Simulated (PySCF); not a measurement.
Excited-state calculation, with input and output: Si₂AsH₇

System: Si₂AsH₇.
Method: TDA PBE0/def2-SVPD, vertical, gas phase, core orbitals frozen in the response (PySCF 2.14.0).

The geometry comes from this level: GFN2-xTB. It belongs to a series of runs on one base structure; here: PBE0/def2-SVPD; 1 states, TDA; grid level 4.

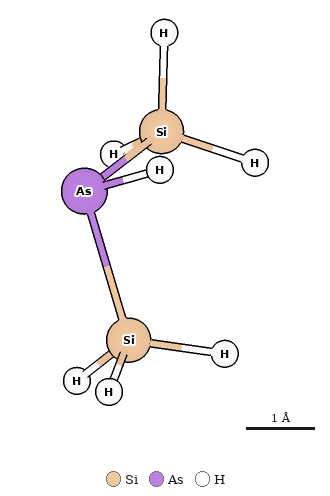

Figure 1. The structure (ball-and-stick view, seen at an oblique angle).

## The input
```
{"job": {"kind": "uv", "xc": "PBE0", "basis": "def2-SVPD", "nstates": 1, "ntriplets": 2, "tda": true, "grid": 4}, "charge": 0, "multiplicity": 1}
Si    -1.751130    -0.068290     0.102310
As     0.071597     1.264074     0.634752
Si     1.742729    -0.239287     0.063633
H     -1.946483    -1.081731     1.148106
H     -2.972587     0.745881     0.047817
H     -1.651558    -0.780924    -1.179626
H      0.081041     1.926008    -0.718969
H      1.855679    -1.253551     1.121182
H      1.540485    -0.952543    -1.206146
H      3.039110     0.445017    -0.035586
```

The first line tells a small driver script what to run in PySCF; the rest is the geometry in Å.

Launch command:
```bash
OMP_NUM_THREADS=1 python <driver script> task.json out
```

## The program's output
```
coarse grid: 37464 points
cycle   1  E = -2818.0848092579  dE = -8.633e-01  |g| = 1.940e-01  |ddm| = 3.359e+00
cycle   2  E = -2818.0894111004  dE = -4.602e-03  |g| = 1.116e-01  |ddm| = 4.803e-01
cycle   3  E = -2818.0915011214  dE = -2.090e-03  |g| = 1.769e-02  |ddm| = 1.724e-01
cycle   4  E = -2818.0916162358  dE = -1.151e-04  |g| = 8.154e-03  |ddm| = 4.892e-02
cycle   5  E = -2818.0916369262  dE = -2.069e-05  |g| = 1.596e-03  |ddm| = 1.696e-02
cycle   6  E = -2818.0916373760  dE = -4.497e-07  |g| = 3.136e-04  |ddm| = 4.109e-03
final grid: 197984 points
cycle   7  E = -2818.0916122017  dE = -4.970e-08  |g| = 3.551e-04  |ddm| = 3.726e-03
cycle   8  E = -2818.0916121986  dE =  3.061e-09  |g| = 4.199e-04  |ddm| = 1.354e-03
cycle   9  E = -2818.0916122313  dE = -3.267e-08  |g| = 2.274e-05  |ddm| = 6.553e-04
cycle  10  E = -2818.0916122315  dE = -1.928e-10  |g| = 4.032e-06  |ddm| = 5.512e-05
```

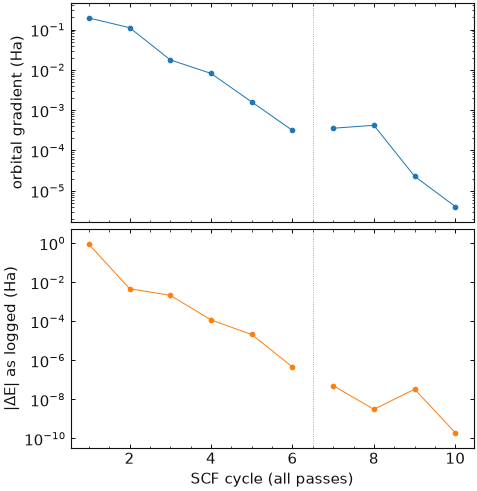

Figure 2. Convergence of the self-consistent field: orbital gradient and size of the energy change against the SCF cycle. The dotted line marks the change from a coarse to the final integration grid. The first 6 cycles use a coarse grid, the final grid takes over at cycle 7, and the field converges after 10 cycles in all.

```
converged SCF energy = -2818.0916122315

Static polarisability (au): isotropic 91.571, principal 75.509 88.727 110.478

Singlet excitations
state   eV       nm        f      main configurations
  1   6.0301    205.6   0.02672   H->L 0.78, H->L+1 0.13

Triplet excitations (Tamm-Dancoff, eV): 5.3461 5.4871
```

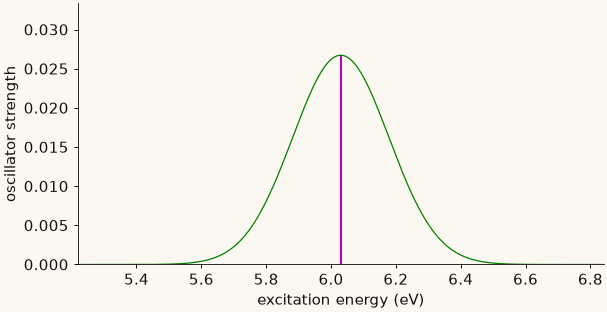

Figure 3. Computed excitations as sticks (degenerate states added up, dark ones marked on the axis), with a Gaussian envelope of 0.35 eV full width at half maximum, scaled to the tallest. Of the 1 states the lowest lies at 6.03 eV (f = 0.027); the strongest line is at 6.03 eV, or 206 nm (f = 0.027).

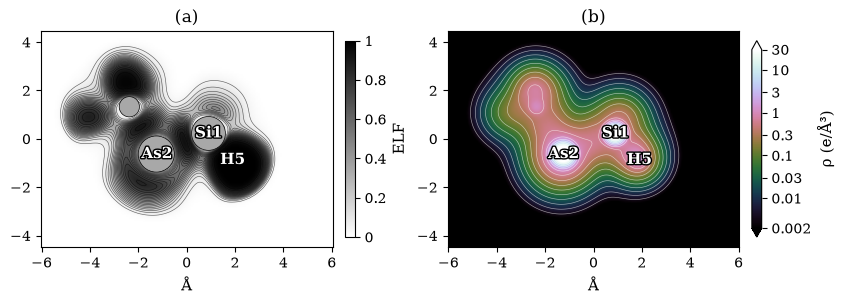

Figure 4. (a) ELF; (b) total electron density on the plane of atoms As2, Si1 and H5. Grey discs, where drawn, cover atomic cores. Si–H (1.47 Å): ρ at the midpoint is about 0.79 e/Å³; the ELF climbs to about 1 towards the hydrogen, as it does in any bond to H.

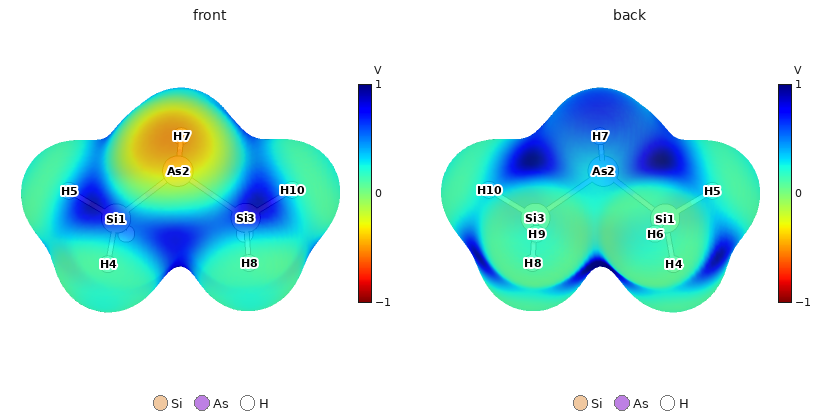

Figure 5. The molecular electrostatic potential painted on the density surface at 0.002 e/bohr³, seen face on and from behind; the colour scale runs from red (negative) to blue (positive).

## Key numbers

- outcome: converged
- total energy: −2818.091612 hartree
- HOMO: −7.42 eV
- LUMO: −0.15 eV
- dipole moment: 0.37 D
- mean polarisability: 91.57 a.u.
- lowest singlet excitation: 6.03 eV
- hardware: 1 CPU thread, shared host
- wall time: 12 s
- peak memory: 0.6 GiB

## Notes

Settings chosen away from the usual ones: PBE0/def2-SVPD; 1 states, TDA; grid level 4. Spin–orbit coupling is left out, which matters for the heavy atoms.

Hardware: one thread of AMD EPYC 7B13. The machine was shared with other jobs.
